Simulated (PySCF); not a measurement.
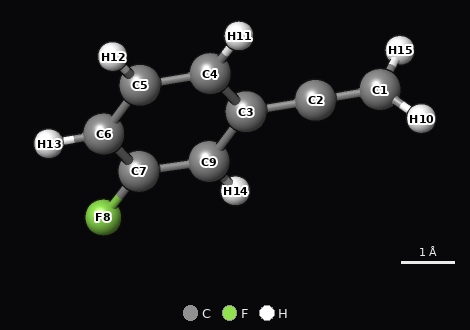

*The input geometry (ball-and-stick view, seen at a tilt; atoms are numbered from 1 in the order of the input).*

**Geometry relaxation of C8H6F (charge +1)**

- system: C8H6F, charge +1, SMILES C=[C+]c1cccc(F)c1
- method: PBE0-D3(BJ)/def2-SVP geometry optimisation, gas phase (PySCF 2.14.0)

Output:
```
step   0  E = -407.20850133  max force = 0.021523
step   1  E = -407.21068820  max force = 0.002808
step   2  E = -407.21072386  max force = 0.000559
step   3  E = -407.21072394  max force = 0.000189
optimisation converged
```

Trajectory as extended XYZ (Å, eV, eV/Å), 4 frames, from step=0 to step=3:
```
15
Properties=species:S:1:pos:R:3:forces:R:3 step=0 energy=-11080.70772
C     3.2830   -0.7191   -0.0958    1.0778  -0.2370  -0.0114
C     2.0448   -0.4583   -0.0794   -1.1068   0.2627   0.0067
C     0.7150   -0.1707   -0.0646   -0.1637   0.0448  -0.0035
C     0.2559    1.1029   -0.5108    0.0402  -0.0457   0.0206
C    -1.0900    1.3874   -0.4943    0.0833  -0.0089  -0.0044
C    -2.0047    0.4389   -0.0444    0.3683  -0.2143   0.0465
C    -1.5550   -0.8115    0.3935   -0.4308  -0.6613   0.2934
F    -2.4427   -1.6974    0.8160    0.3470   0.3907  -0.1805
C    -0.2187   -1.1404    0.3950   -0.1944   0.1249  -0.0336
H     3.9467   -0.5268    0.7401    0.1649   0.2124   0.6112
H     0.9754    1.8291   -0.8567    0.2955   0.3235  -0.1524
H    -1.4436    2.3500   -0.8309   -0.1511   0.4141  -0.1449
H    -3.0646    0.6487   -0.0258   -0.4705   0.0670   0.0185
H     0.1109   -2.1098    0.7373    0.0895  -0.4129   0.1479
H     3.7901   -1.1609   -0.9464    0.0507  -0.2599  -0.6140
15
Properties=species:S:1:pos:R:3:forces:R:3 step=1 energy=-11080.76723
C     3.2953   -0.7404   -0.0886   -0.0444   0.0060   0.0008
C     2.0393   -0.4688   -0.0748    0.0491  -0.0114  -0.0009
C     0.7087   -0.1743   -0.0630    0.0117   0.0090  -0.0037
C     0.2736    1.1133   -0.5131    0.0220   0.0054  -0.0059
C    -1.0751    1.4056   -0.4991   -0.0190   0.0467  -0.0147
C    -1.9883    0.4465   -0.0482   -0.1217  -0.0022   0.0122
C    -1.5641   -0.8181    0.3942    0.0707   0.1444  -0.0644
F    -2.4630   -1.6741    0.8038   -0.0489  -0.1010   0.0432
C    -0.2285   -1.1517    0.3965    0.0010  -0.0572   0.0237
H     3.9239   -0.5230    0.7889    0.0109  -0.0233  -0.0475
H     1.0113    1.8407   -0.8592   -0.0111  -0.0269   0.0119
H    -1.4361    2.3796   -0.8373    0.0071  -0.0301   0.0122
H    -3.0627    0.6609   -0.0298    0.0592  -0.0083  -0.0022
H     0.1012   -2.1350    0.7405   -0.0064   0.0357  -0.0135
H     3.7589   -1.1950   -0.9779    0.0198   0.0130   0.0486
15
Properties=species:S:1:pos:R:3:forces:R:3 step=2 energy=-11080.76820
C     3.2966   -0.7382   -0.0926   -0.0002  -0.0019  -0.0004
C     2.0418   -0.4630   -0.0793    0.0061   0.0029  -0.0004
C     0.7104   -0.1696   -0.0654   -0.0049  -0.0082   0.0034
C     0.2678    1.1166   -0.5119    0.0065   0.0073  -0.0033
C    -1.0824    1.4052   -0.4945   -0.0022   0.0015  -0.0007
C    -1.9945    0.4432   -0.0441    0.0002   0.0038  -0.0021
C    -1.5609   -0.8189    0.3936    0.0010  -0.0287   0.0094
F    -2.4510   -1.6875    0.8056   -0.0045   0.0208  -0.0059
C    -0.2242   -1.1495    0.3940    0.0051   0.0088  -0.0035
H     3.9301   -0.5252    0.7816   -0.0023  -0.0037  -0.0075
H     1.0026    1.8461   -0.8579   -0.0052  -0.0027   0.0017
H    -1.4459    2.3784   -0.8299    0.0006  -0.0036   0.0024
H    -3.0676    0.6546   -0.0238    0.0015  -0.0025   0.0013
H     0.1070   -2.1318    0.7359   -0.0006   0.0035  -0.0020
H     3.7651   -1.1938   -0.9779   -0.0010   0.0029   0.0077
15
Properties=species:S:1:pos:R:3:forces:R:3 step=3 energy=-11080.76820
C     3.2950   -0.7453   -0.0941    0.0031  -0.0033  -0.0005
C     2.0409   -0.4674   -0.0808   -0.0030   0.0036   0.0005
C     0.7100   -0.1711   -0.0663    0.0009   0.0008  -0.0001
C     0.2705    1.1165   -0.5120   -0.0021  -0.0008   0.0003
C    -1.0791    1.4084   -0.4937    0.0002  -0.0026   0.0009
C    -1.9929    0.4483   -0.0429    0.0075  -0.0012  -0.0014
C    -1.5623   -0.8152    0.3945   -0.0097   0.0009   0.0027
F    -2.4564   -1.6789    0.8073    0.0064  -0.0012  -0.0021
C    -0.2266   -1.1490    0.3935   -0.0001   0.0008  -0.0004
H     3.9293   -0.5345    0.7797   -0.0006   0.0004   0.0023
H     1.0065    1.8445   -0.8578    0.0018   0.0010  -0.0007
H    -1.4407    2.3824   -0.8282    0.0004   0.0026  -0.0003
H    -3.0655    0.6615   -0.0216   -0.0029   0.0017   0.0007
H     0.1031   -2.1320    0.7346   -0.0003  -0.0021   0.0006
H     3.7633   -1.2015   -0.9789   -0.0016  -0.0006  -0.0024
```

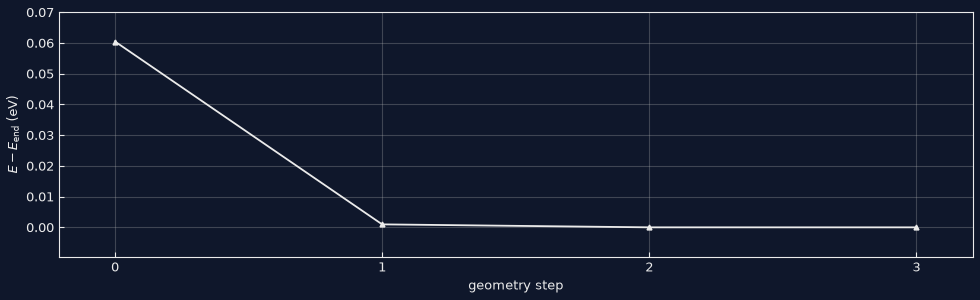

*Progress of the relaxation, step by step (steps are counted from 0).*

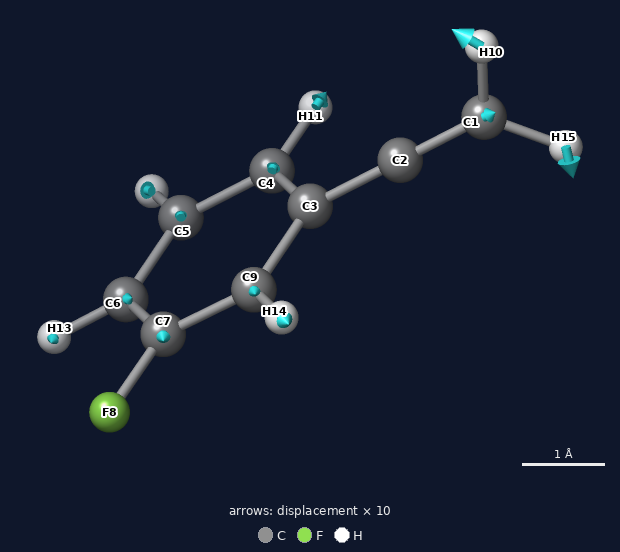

*The starting structure with the displacements as teal arrows, magnified 10 times (ball-and-stick view, seen at a tilt). The two geometries are laid on each other by the best rigid fit.*

H10 moves most after the best rigid fit: 0.044 Å. Largest moves by element: H 0.044 Å, C 0.018 Å, F 0.004 Å. Among the contacts that change: C1–C2 1.265 → 1.285 Å, C1–H10 1.084 → 1.100 Å, C7–F8 1.323 → 1.310 Å, C4–H11 1.079 → 1.091 Å. Among the angles that change: H10–C1–H15 113.0° → 118.2°, C2–C1–H10 123.5° → 120.9°, C2–C1–H15 123.5° → 120.9°. The energy falls by 0.060 eV in 3 geometry steps. The largest force component goes from 1.1 to 0.0097 eV/Å. (Atoms are counted from 1 in the order of the input.)

This output came from the following input.

Input:
```
{"job": {"xc": "PBE0", "basis": "def2-SVP", "d3": "d3bj", "grid": 1, "kind": "geom"}, "charge": 1, "multiplicity": 1}
C      3.283007    -0.719055    -0.095751
C      2.044847    -0.458344    -0.079352
C      0.715050    -0.170673    -0.064592
C      0.255852     1.102905    -0.510773
C     -1.089971     1.387442    -0.494294
C     -2.004740     0.438905    -0.044375
C     -1.555014    -0.811542     0.393530
F     -2.442714    -1.697376     0.816022
C     -0.218723    -1.140395     0.395038
H      3.946677    -0.526819     0.740086
H      0.975398     1.829074    -0.856737
H     -1.443550     2.349976    -0.830947
H     -3.064639     0.648716    -0.025783
H      0.110879    -2.109757     0.737288
H      3.790127    -1.160871    -0.946407
```

The first line tells a small driver script what to run in PySCF; the rest is the geometry in Å.

Launched with:
```bash
OMP_NUM_THREADS=1 python <driver script> task.json out
```

Key numbers:

| quantity | value |
| --- | --- |
| outcome | converged |
| total energy | −407.210724 hartree |
| point group | Cs |
| hardware | 1 CPU thread, shared host |
| wall time | 40 s |
| peak memory | 0.77 GiB |

Hardware: one thread of Arm Neoverse V1. The machine was shared with other jobs.
